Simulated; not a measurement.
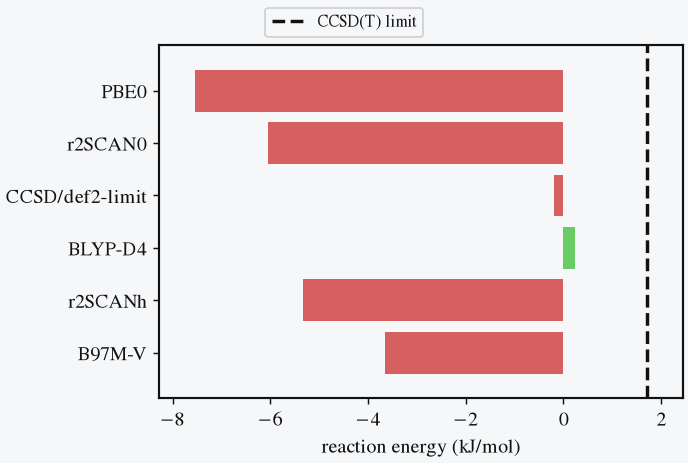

Electronic reaction energy of C₃H₈Cl₃NSn (CC(C)[NH][Sn]([Cl])([Cl])[Cl]) + CH₅N (CN) → C₄H₁₁N (CNC(C)C) + SnNH₂Cl₃ ([NH2][Sn]([Cl])([Cl])[Cl]) (SMILES in brackets) at several levels (functionals in def2-TZVPP unless a basis is named), isolated molecules at PBE0-D4 triple-zeta geometries, minima by their frequencies, no zero-point or thermal terms. The line is frozen-core CCSD(T) at the basis limit (MP2 extrapolated from triple and quadruple zeta, plus CCSD(T) less MP2 in a smaller set). No dispersion term is added to PBE0, r2SCAN0 and r2SCANh. Core potentials past Kr.

### What range do the values span, the line included?

From −7.5 kJ/mol (PBE0) to 1.7 kJ/mol (CCSD(T) limit).

### What do zero-point energy and temperature add?

Zero-point change −1.1 kJ/mol; at 298.15 K and 1 bar the CCSD(T) limit plus thermal terms gives an enthalpy of reaction of −0.3 and a free energy of −3.8 kJ/mol (harmonic PBE0-D4 modes, ideal gas).

Caveats: outer-core shells are correlated without core-valence functions, which makes the correlated values less sure; spin-orbit coupling is left out, and with Sn it can shift these values; one conformer of each flexible molecule.
